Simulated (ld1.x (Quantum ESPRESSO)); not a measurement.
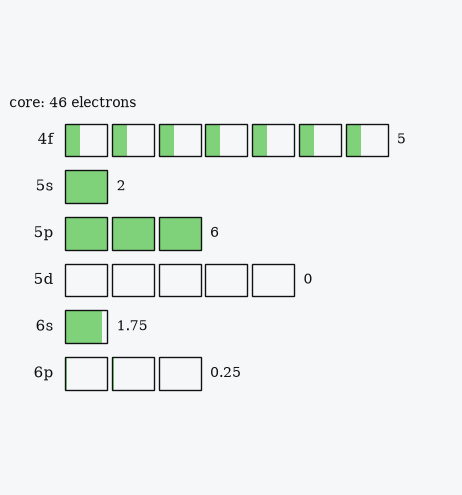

The valence shells of the reference configuration: a box for each of the 2l + 1 orbitals, shaded by the share of the shell that is filled, with the electron count at the right.

# Run report: Pm, pseudopotential generation (part 1 of 2)

System: promethium (Pm, Z = 61), core [Kr] 4d10, reference valence 4f5 5s2 5p6 5d0 6s1.75 6p0.25, valence charge 15.
Method: PAW potential, PBE, scalar-relativistic, made with ld1.x (Quantum ESPRESSO) 7.5.

## Output
```
     Program LD1 v.7.5
     --------------------------- All-electron run ----------------------------

     Pm
     scalar relativistic calculation

     atomic number is 61.00
     dft =PBE   lsd =0 sic =0 latt =0  beta=0.20 tr2=1.0E-14
     Exchange-correlation= PBE
                           (   1   4   3   4   0   0   0)
     mesh =1259 r(mesh) = 100.89962 a.u. xmin = -7.00 dx = 0.01250
     1 Ry =  13.60569312 eV, c = 137.03599908

     n l     nl                  e(Ry)          e(Ha)          e(eV)
     1 0     1S 1( 2.00)     -3309.2641     -1654.6320    -45024.8317
     2 0     2S 1( 2.00)      -538.0611      -269.0306     -7320.6943
     2 1     2P 1( 6.00)      -480.4787      -240.2393     -6537.2453
     3 0     3S 1( 2.00)      -117.3510       -58.6755     -1596.6412
     3 1     3P 1( 6.00)       -99.2731       -49.6365     -1350.6791
     4 0     4S 1( 2.00)       -23.3511       -11.6756      -317.7079
     4 1     4P 1( 6.00)       -17.4200        -8.7100      -237.0117
     3 2     3D 1(10.00)       -74.5076       -37.2538     -1013.7271
     5 0     5S 1( 2.00)        -3.1018        -1.5509       -42.2023
     5 1     5P 1( 6.00)        -1.6904        -0.8452       -22.9986
     4 2     4D 1(10.00)        -9.0457        -4.5229      -123.0736
     4 3     4F 1( 5.00)        -0.1816        -0.0908        -2.4703
     5 2     5D 1( 0.00)        -0.1506        -0.0753        -2.0488
     6 0     6S 1( 1.75)        -0.2739        -0.1369        -3.7265
     6 1     6P 1( 0.25)        -0.1010        -0.0505        -1.3736

     final scf error:  6.5E-15 reached in  28 iterations

     Etot =  -20041.096376 Ry,  -10020.548188 Ha, -272673.007134 eV

     Ekin =   21377.277360 Ry,   10688.638680 Ha,  290852.675571 eV
     Encl =  -48730.048094 Ry,  -24365.024047 Ha, -663006.080234 eV
     Eh   =    7768.909446 Ry,    3884.454723 Ha,  105701.397819 eV
     Exc  =    -457.235088 Ry,    -228.617544 Ha,   -6221.000290 eV

     normalization and overlap integrals

     s(1S/1S) =  1.000000  <r> =   0.0232  <r2> =    0.0007  r(max) =   0.0148
     s(2S/2S) =  1.000000  <r> =   0.0990  <r2> =    0.0116  r(max) =   0.0843
     s(2P/2P) =  1.000000  <r> =   0.0871  <r2> =    0.0093  r(max) =   0.0673
     s(3S/3S) =  1.000000  <r> =   0.2605  <r2> =    0.0775  r(max) =   0.2379
     s(3P/3P) =  1.000000  <r> =   0.2588  <r2> =    0.0776  r(max) =   0.2350
     s(4S/4S) =  1.000000  <r> =   0.5929  <r2> =    0.3966  r(max) =   0.5497
     s(4P/4P) =  1.000000  <r> =   0.6278  <r2> =    0.4481  r(max) =   0.5779
     s(3D/3D) =  1.000000  <r> =   0.2362  <r2> =    0.0657  r(max) =   0.1924
     s(5S/5S) =  1.000000  <r> =   1.4404  <r2> =    2.3347  r(max) =   1.2861
     s(5P/5P) =  1.000000  <r> =   1.6929  <r2> =    3.2604  r(max) =   1.4574
     s(4D/4D) =  1.000000  <r> =   0.6883  <r2> =    0.5498  r(max) =   0.6000
     s(4F/4F) =  1.000000  <r> =   1.0662  <r2> =    1.6162  r(max) =   0.6387
     s(5D/5D) =  1.000000  <r> =   3.2732  <r2> =   13.4017  r(max) =   2.2015
     s(6S/6S) =  1.000000  <r> =   4.3538  <r2> =   21.5279  r(max) =   3.7215
     s(6P/6P) =  1.000000  <r> =   6.0594  <r2> =   42.2279  r(max) =   4.9611

     ------------------------ End of All-electron run ------------------------

     --------------------- Generating PAW atomic setup --------------------

      Generating local potential from pseudized AE potential:
      Matching radius rcloc =   2.8000
      Enforcing V''(0)=0 (lloc=-2)

      Local pseudo, rcloc= 2.827 Estimated cut-off energy=     4.03 Ry

      Computing core charge for nlcc:

       r > 0.94 : true rho core
      Core charge pseudized with two Bessel functions
      Integrated core pseudo-charge :  24.57
      Wfc-us  5S rcutus= 2.042  Estimated cut-off energy=    12.78 Ry
      Wfc-us  6S rcutus= 2.042  Estimated cut-off energy=    24.46 Ry
      Wfc-us  5P rcutus= 2.757  Estimated cut-off energy=    11.29 Ry
      Wfc-us  6P rcutus= 2.757  Estimated cut-off energy=    20.96 Ry
      Wfc-us  5D rcutus= 3.540  Estimated cut-off energy=     9.14 Ry
      Wfc-us  5D rcutus= 3.540  Estimated cut-off energy=    14.02 Ry
      Wfc-us  4F rcutus= 1.439  Estimated cut-off energy=    76.21 Ry
      Wfc-us  4F rcutus= 1.439  Estimated cut-off energy=    92.11 Ry

     Required augmentation: PSQ   radius:    3.540000

     Q pseudized with Bessel functions
     Expected ecutrho=     380.2003 due to l1=  3   l2=  3

     Estimated PAW energy = -568.843595 Ryd

     The PAW screened D coefficients
    -1.15726    -0.23767     0.00000     0.00000     0.00000     0.00000
     0.00000     0.00000
    -0.23767    -0.10385     0.00000     0.00000     0.00000     0.00000
     0.00000     0.00000
     0.00000     0.00000    -1.47221    -0.30931     0.00000     0.00000
     0.00000     0.00000
     0.00000     0.00000    -0.30931    -0.31732     0.00000     0.00000
     0.00000     0.00000
     0.00000     0.00000     0.00000     0.00000    -0.20817     0.08372
     0.00000     0.00000
     0.00000     0.00000     0.00000     0.00000     0.08372     0.56361
     0.00000     0.00000
     0.00000     0.00000     0.00000     0.00000     0.00000     0.00000
    -4.75410    -2.28184
     0.00000     0.00000     0.00000     0.00000     0.00000     0.00000
    -2.28184    -1.22947

     The PAW descreened D coefficients (US)
    -3.16643    -0.92416     0.00000     0.00000     0.00000     0.00000
     0.00000     0.00000
    -0.92416    -0.32987     0.00000     0.00000     0.00000     0.00000
     0.00000     0.00000
     0.00000     0.00000    -1.06800    -0.60101     0.00000     0.00000
     0.00000     0.00000
     0.00000     0.00000    -0.60101    -0.81162     0.00000     0.00000
     0.00000     0.00000
     0.00000     0.00000     0.00000     0.00000     0.05948     0.50532
     0.00000     0.00000
     0.00000     0.00000     0.00000     0.00000     0.50532     1.17780
     0.00000     0.00000
     0.00000     0.00000     0.00000     0.00000     0.00000     0.00000
    -3.70289    -1.62875
     0.00000     0.00000     0.00000     0.00000     0.00000     0.00000
    -1.62875    -0.82463

     ------------------- End of pseudopotential generation -------------------

     --------------------------- All-electron run ----------------------------

     Pm
     scalar relativistic calculation

     atomic number is 61.00
     dft = SLA  PW   PBX  PBC   lsd =0 sic =0 latt =0  beta=0.20 tr2=1.0E-14
     Exchange-correlation=  SLA  PW   PBX  PBC
                           (   1   4   3   4   0   0   0)
     mesh =1259 r(mesh) = 100.89962 a.u. xmin = -7.00 dx = 0.01250
     1 Ry =  13.60569312 eV, c = 137.03599908

     n l     nl                  e(Ry)          e(Ha)          e(eV)
     1 0     1S 1( 2.00)     -3309.2641     -1654.6320    -45024.8317
     2 0     2S 1( 2.00)      -538.0611      -269.0306     -7320.6943
     2 1     2P 1( 6.00)      -480.4787      -240.2393     -6537.2453
     3 0     3S 1( 2.00)      -117.3510       -58.6755     -1596.6412
     3 1     3P 1( 6.00)       -99.2731       -49.6365     -1350.6791
     4 0     4S 1( 2.00)       -23.3511       -11.6756      -317.7079
     4 1     4P 1( 6.00)       -17.4200        -8.7100      -237.0117
     3 2     3D 1(10.00)       -74.5076       -37.2538     -1013.7271
     5 0     5S 1( 2.00)        -3.1018        -1.5509       -42.2023
     5 1     5P 1( 6.00)        -1.6904        -0.8452       -22.9986
     4 2     4D 1(10.00)        -9.0457        -4.5229      -123.0736
     4 3     4F 1( 5.00)        -0.1816        -0.0908        -2.4703
     5 2     5D 1( 0.00)        -0.1506        -0.0753        -2.0488
     6 0     6S 1( 1.75)        -0.2739        -0.1369        -3.7265
     6 1     6P 1( 0.25)        -0.1010        -0.0505        -1.3736

     final scf error:  6.5E-15 reached in  28 iterations

     Etot =  -20041.096376 Ry,  -10020.548188 Ha, -272673.007134 eV

     Ekin =   21377.277360 Ry,   10688.638680 Ha,  290852.675571 eV
     Encl =  -48730.048094 Ry,  -24365.024047 Ha, -663006.080234 eV
     Eh   =    7768.909446 Ry,    3884.454723 Ha,  105701.397819 eV
     Exc  =    -457.235088 Ry,    -228.617544 Ha,   -6221.000290 eV

     normalization and overlap integrals

     s(1S/1S) =  1.000000  <r> =   0.0232  <r2> =    0.0007  r(max) =   0.0148
     s(2S/2S) =  1.000000  <r> =   0.0990  <r2> =    0.0116  r(max) =   0.0843
     s(2P/2P) =  1.000000  <r> =   0.0871  <r2> =    0.0093  r(max) =   0.0673
     s(3S/3S) =  1.000000  <r> =   0.2605  <r2> =    0.0775  r(max) =   0.2379
     s(3P/3P) =  1.000000  <r> =   0.2588  <r2> =    0.0776  r(max) =   0.2350
     s(4S/4S) =  1.000000  <r> =   0.5929  <r2> =    0.3966  r(max) =   0.5497
     s(4P/4P) =  1.000000  <r> =   0.6278  <r2> =    0.4481  r(max) =   0.5779
     s(3D/3D) =  1.000000  <r> =   0.2362  <r2> =    0.0657  r(max) =   0.1924
     s(5S/5S) =  1.000000  <r> =   1.4404  <r2> =    2.3347  r(max) =   1.2861
     s(5P/5P) =  1.000000  <r> =   1.6929  <r2> =    3.2604  r(max) =   1.4574
     s(4D/4D) =  1.000000  <r> =   0.6883  <r2> =    0.5498  r(max) =   0.6000
     s(4F/4F) =  1.000000  <r> =   1.0662  <r2> =    1.6162  r(max) =   0.6387
     s(5D/5D) =  1.000000  <r> =   3.2732  <r2> =   13.4017  r(max) =   2.2015
     s(6S/6S) =  1.000000  <r> =   4.3538  <r2> =   21.5279  r(max) =   3.7215
     s(6P/6P) =  1.000000  <r> =   6.0594  <r2> =   42.2279  r(max) =   4.9611

     ------------------------ End of All-electron run ------------------------

     Computing logarithmic derivative in   3.83971
     Computing logarithmic derivative in   3.83971
     Computing the partial wave expansion
     R is outside the sphere for l=    0 j= 0.00
     R is outside the sphere for l=    0 j= 0.00
     R is outside the sphere for l=    1 j= 0.00
     R is outside the sphere for l=    1 j= 0.00
     R is outside the sphere for l=    2 j= 0.00
     R is outside the sphere for l=    2 j= 0.00
     R is outside the sphere for l=    3 j= 0.00
     R is outside the sphere for l=    3 j= 0.00

     ---------------------- Testing the pseudopotential ----------------------

     Pm
     scalar relativistic calculation

     atomic number is 61.00   valence charge is 15.00
     dft = SLA  PW   PBX  PBC   lsd =0 sic =0 latt =0  beta=0.20 tr2=1.0E-14
     mesh =1259 r(mesh) = 100.89962 xmin = -7.00 dx = 0.01250

     n l     nl             e AE (Ry)        e PS (Ry)    De AE-PS (Ry)
     4 3     4F   1( 5.00)       -0.18156       -0.18162        0.00006
     1 0     5S   1( 2.00)       -3.10181       -3.10186        0.00005
     2 1     5P   1( 6.00)       -1.69037       -1.69042        0.00005
     3 2     5D   1( 0.00)       -0.15058       -0.15061        0.00003
     2 0     6S   1( 1.75)       -0.27389       -0.27391        0.00002
     3 1     6P   1( 0.25)       -0.10096       -0.10097        0.00002

     eps = 5.5E-15  iter =  6

     Etot =  -20041.096376 Ry,  -10020.548188 Ha, -272673.007134 eV
     Etotps =  -568.843599 Ry,    -284.421800 Ha,   -7739.511448 eV

     Ekin =     265.827179 Ry,     132.913590 Ha,    3616.763026 eV
     Encl =    -500.589929 Ry,    -250.294965 Ha,   -6810.872960 eV
     Ehrt =     123.154162 Ry,      61.577081 Ha,    1675.597732 eV
     Ecxc =    -457.235011 Ry,    -228.617506 Ha,   -6220.999246 eV
     (Ecc =     -80.949935 Ry,     -40.474968 Ha,   -1101.379975 eV)

     ---------------------- End of pseudopotential test ----------------------
```

## Output of the test run (extracts)
```
     ---------------------- Testing the pseudopotential ----------------------

     Pm
     scalar relativistic calculation

     atomic number is 61.00   valence charge is 15.00
     dft =SLA  PW   PBX  PBC   lsd =0 sic =0 latt =0  beta=0.20 tr2=1.0E-14
     mesh =1259 r(mesh) = 100.89962 xmin = -7.00 dx = 0.01250

     n l     nl             e AE (Ry)        e PS (Ry)    De AE-PS (Ry)
     4 3     4F   1( 5.00)       -0.18156       -0.18162        0.00006
     1 0     5S   1( 2.00)       -3.10181       -3.10186        0.00005
     2 1     5P   1( 6.00)       -1.69037       -1.69042        0.00005
     3 2     5D   1( 0.00)       -0.15058       -0.15061        0.00003
     2 0     6S   1( 1.75)       -0.27389       -0.27391        0.00002
     3 1     6P   1( 0.25)       -0.10096       -0.10097        0.00002

     eps = 5.3E-15  iter =  6

     Etot =  -20041.096376 Ry,  -10020.548188 Ha, -272673.007134 eV
     Etotps =  -568.843600 Ry,    -284.421800 Ha,   -7739.511451 eV

     Ekin =     265.827179 Ry,     132.913590 Ha,    3616.763024 eV
     Encl =    -500.589930 Ry,    -250.294965 Ha,   -6810.872962 eV
     Ehrt =     123.154162 Ry,      61.577081 Ha,    1675.597734 eV
     Ecxc =    -457.235011 Ry,    -228.617506 Ha,   -6220.999246 eV
     (Ecc =     -80.949935 Ry,     -40.474968 Ha,   -1101.379975 eV)

     ---------------------- End of pseudopotential test ----------------------

     ---------------------- Testing the pseudopotential ----------------------

     Pm
     scalar relativistic calculation

     atomic number is 61.00   valence charge is 15.00
     dft =SLA  PW   PBX  PBC   lsd =0 sic =0 latt =0  beta=0.20 tr2=1.0E-14
     mesh =1259 r(mesh) = 100.89962 xmin = -7.00 dx = 0.01250

     n l     nl             e AE (Ry)        e PS (Ry)    De AE-PS (Ry)
     4 3     4F   1( 5.00)       -0.15819       -0.15856        0.00037
     1 0     5S   1( 2.00)       -3.07751       -3.07750       -0.00001
     2 1     5P   1( 6.00)       -1.66629       -1.66625       -0.00003
     3 2     5D   1( 0.00)       -0.13249       -0.13247       -0.00002
     2 0     6S   1( 2.00)       -0.26032       -0.26034        0.00002
     3 1     6P   1( 0.00)       -0.08965       -0.08964       -0.00001

     eps = 5.6E-16  iter = 11

     Etot =  -20041.139296 Ry,  -10020.569648 Ha, -272673.591103 eV
     Etotps =  -568.886542 Ry,    -284.443271 Ha,   -7740.095710 eV
     dEtot_ae =      -0.042921 Ry
     dEtot_ps =      -0.042942 Ry,   Delta E=       0.000021 Ry

     Ekin =     265.826354 Ry,     132.913177 Ha,    3616.751790 eV
     Encl =    -500.958286 Ry,    -250.479143 Ha,   -6815.884703 eV
     Ehrt =     123.497269 Ry,      61.748634 Ha,    1680.265943 eV
     Ecxc =    -457.251878 Ry,    -228.625939 Ha,   -6221.228739 eV
     (Ecc =     -80.949935 Ry,     -40.474968 Ha,   -1101.379975 eV)

     ---------------------- End of pseudopotential test ----------------------

     ---------------------- Testing the pseudopotential ----------------------

     Pm
     scalar relativistic calculation

     atomic number is 61.00   valence charge is 15.00
     dft =SLA  PW   PBX  PBC   lsd =0 sic =0 latt =0  beta=0.20 tr2=1.0E-14
     mesh =1259 r(mesh) = 100.89962 xmin = -7.00 dx = 0.01250

     n l     nl             e AE (Ry)        e PS (Ry)    De AE-PS (Ry)
     4 3     4F   1( 5.00)       -0.59916       -0.59882       -0.00034
     1 0     5S   1( 2.00)       -3.52342       -3.52341       -0.00002
     2 1     5P   1( 6.00)       -2.11112       -2.11111       -0.00000
     3 2     5D   1( 0.00)       -0.53395       -0.53373       -0.00023
     2 0     6S   1( 1.00)       -0.61079       -0.61080        0.00001
     3 1     6P   1( 0.00)       -0.38764       -0.38753       -0.00011

     eps = 8.9E-16  iter =  9

     Etot =  -20040.707645 Ry,  -10020.353822 Ha, -272667.718180 eV
     Etotps =  -568.454707 Ry,    -284.227353 Ha,   -7734.220293 eV
     dEtot_ae =       0.388731 Ry
     dEtot_ps =       0.388893 Ry,   Delta E=      -0.000162 Ry

     Ekin =     265.575437 Ry,     132.787719 Ha,    3613.337898 eV
     Encl =    -494.163872 Ry,    -247.081936 Ha,   -6723.441994 eV
     Ehrt =     117.124866 Ry,      58.562433 Ha,    1593.564982 eV
     Ecxc =    -456.991138 Ry,    -228.495569 Ha,   -6217.681178 eV
     (Ecc =     -80.949935 Ry,     -40.474968 Ha,   -1101.379975 eV)

     ---------------------- End of pseudopotential test ----------------------

     ---------------------- Testing the pseudopotential ----------------------

     Pm
     scalar relativistic calculation

     atomic number is 61.00   valence charge is 15.00
     dft =SLA  PW   PBX  PBC   lsd =0 sic =0 latt =0  beta=0.20 tr2=1.0E-14
     mesh =1259 r(mesh) = 100.89962 xmin = -7.00 dx = 0.01250

     n l     nl             e AE (Ry)        e PS (Ry)    De AE-PS (Ry)
     4 3     4F   1( 5.00)       -1.11651       -1.11532       -0.00119
     1 0     5S   1( 2.00)       -4.04600       -4.04602        0.00002
     2 1     5P   1( 6.00)       -2.62929       -2.62936        0.00007
     3 2     5D   1( 0.00)       -0.99993       -0.99850       -0.00143
     2 0     6S   1( 0.00)       -0.99884       -0.99894        0.00010
     3 1     6P   1( 0.00)       -0.71435       -0.71407       -0.00028

     eps = 8.5E-15  iter =  9

     Etot =  -20039.903542 Ry,  -10019.951771 Ha, -272656.777802 eV
     Etotps =  -567.650306 Ry,    -283.825153 Ha,   -7723.275868 eV
     dEtot_ae =       1.192834 Ry
     dEtot_ps =       1.193293 Ry,   Delta E=      -0.000459 Ry

     Ekin =     264.970774 Ry,     132.485387 Ha,    3605.111035 eV
     Encl =    -486.014042 Ry,    -243.007021 Ha,   -6612.557908 eV
     Ehrt =     110.111188 Ry,      55.055594 Ha,    1498.139033 eV
     Ecxc =    -456.718226 Ry,    -228.359113 Ha,   -6213.968028 eV
     (Ecc =     -80.949935 Ry,     -40.474968 Ha,   -1101.379975 eV)

     ---------------------- End of pseudopotential test ----------------------

     ---------------------- Testing the pseudopotential ----------------------

     Pm
     scalar relativistic calculation

     atomic number is 61.00   valence charge is 15.00
     dft =SLA  PW   PBX  PBC   lsd =0 sic =0 latt =0  beta=0.20 tr2=1.0E-14
     mesh =1259 r(mesh) = 100.89962 xmin = -7.00 dx = 0.01250

     n l     nl             e AE (Ry)        e PS (Ry)    De AE-PS (Ry)
     4 3     4F   1( 5.00)       -0.11469       -0.11525        0.00056
     1 0     5S   1( 2.00)       -3.03023       -3.02988       -0.00035
     2 1     5P   1( 6.00)       -1.62216       -1.62181       -0.00035
     3 2     5D   1( 0.50)       -0.10721       -0.10700       -0.00021
     2 0     6S   1( 1.50)       -0.24412       -0.24406       -0.00005
     3 1     6P   1( 0.00)       -0.08184       -0.08190        0.00006

     eps = 6.3E-15  iter = 14

     Etot =  -20041.073058 Ry,  -10020.536529 Ha, -272672.689877 eV
     Etotps =  -568.820200 Ry,    -284.410100 Ha,   -7739.193085 eV
     dEtot_ae =       0.023318 Ry
     dEtot_ps =       0.023399 Ry,   Delta E=      -0.000081 Ry

     Ekin =     265.506958 Ry,     132.753479 Ha,    3612.406196 eV
     Encl =    -501.166549 Ry,    -250.583275 Ha,   -6818.718272 eV
     Ehrt =     124.134571 Ry,      62.067286 Ha,    1688.936885 eV
     Ecxc =    -457.295181 Ry,    -228.647590 Ha,   -6221.817895 eV
     (Ecc =     -80.949935 Ry,     -40.474968 Ha,   -1101.379975 eV)

     ---------------------- End of pseudopotential test ----------------------

     ---------------------- Testing the pseudopotential ----------------------

     Pm
     scalar relativistic calculation

     atomic number is 61.00   valence charge is 15.00
     dft =SLA  PW   PBX  PBC   lsd =0 sic =0 latt =0  beta=0.20 tr2=1.0E-14
     mesh =1259 r(mesh) = 100.89962 xmin = -7.00 dx = 0.01250

     n l     nl             e AE (Ry)        e PS (Ry)    De AE-PS (Ry)
     4 3     4F   1( 5.00)       -0.93623       -0.93516       -0.00107
     1 0     5S   1( 2.00)       -3.84631       -3.84672        0.00040
     2 1     5P   1( 5.00)       -2.40169       -2.40196        0.00027
     3 2     5D   1( 0.00)       -0.71924       -0.71744       -0.00180
     2 0     6S   1( 2.00)       -0.71814       -0.71816        0.00002
     3 1     6P   1( 0.00)       -0.45836       -0.45766       -0.00069

     eps = 2.0E-15  iter = 15

     Etot =  -20039.117265 Ry,  -10019.558632 Ha, -272646.079962 eV
     Etotps =  -566.862579 Ry,    -283.431289 Ha,   -7712.558289 eV
     dEtot_ae =       1.979111 Ry
     dEtot_ps =       1.981021 Ry,   Delta E=      -0.001910 Ry

     Ekin =     264.231707 Ry,     132.115854 Ha,    3595.055522 eV
     Encl =    -487.422352 Ry,    -243.711176 Ha,   -6631.718949 eV
     Ehrt =     112.857465 Ry,      56.428732 Ha,    1535.504034 eV
     Ecxc =    -456.529398 Ry,    -228.264699 Ha,   -6211.398897 eV
     (Ecc =     -80.949935 Ry,     -40.474968 Ha,   -1101.379975 eV)

     ---------------------- End of pseudopotential test ----------------------

     ---------------------- Testing the pseudopotential ----------------------

     Pm
     scalar relativistic calculation

     atomic number is 61.00   valence charge is 15.00
     dft =SLA  PW   PBX  PBC   lsd =0 sic =0 latt =0  beta=0.20 tr2=1.0E-14
     mesh =1259 r(mesh) = 100.89962 xmin = -7.00 dx = 0.01250

     n l     nl             e AE (Ry)        e PS (Ry)    De AE-PS (Ry)
     4 3     4F   1( 5.00)       -0.68505       -0.68127       -0.00378
     1 0     5S   1( 2.00)       -3.61233       -3.61176       -0.00057
     2 1     5P   1( 6.00)       -2.19796       -2.19760       -0.00037
     3 2     5D   1( 0.00)       -0.60081       -0.60003       -0.00078
     2 0     6S   1( 0.00)       -0.66019       -0.65989       -0.00030
     3 1     6P   1( 1.00)       -0.43491       -0.43534        0.00043

     eps = 3.5E-15  iter = 16

     Etot =  -20040.483290 Ry,  -10020.241645 Ha, -272664.665682 eV
     Etotps =  -568.230528 Ry,    -284.115264 Ha,   -7731.170190 eV
     dEtot_ae =       0.613085 Ry
     dEtot_ps =       0.613071 Ry,   Delta E=       0.000014 Ry

     Ekin =     265.561035 Ry,     132.780517 Ha,    3613.141945 eV
     Encl =    -492.795198 Ry,    -246.397599 Ha,   -6704.820238 eV
     Ehrt =     115.946724 Ry,      57.973362 Ha,    1577.535539 eV
     Ecxc =    -456.943088 Ry,    -228.471544 Ha,   -6217.027436 eV
     (Ecc =     -80.949935 Ry,     -40.474968 Ha,   -1101.379975 eV)

     ---------------------- End of pseudopotential test ----------------------
```

(Continued in part 2.) Outcome of the run: generated.

Cost: the run behind this needed 2.2 s of wall time on one thread (processor not recorded).
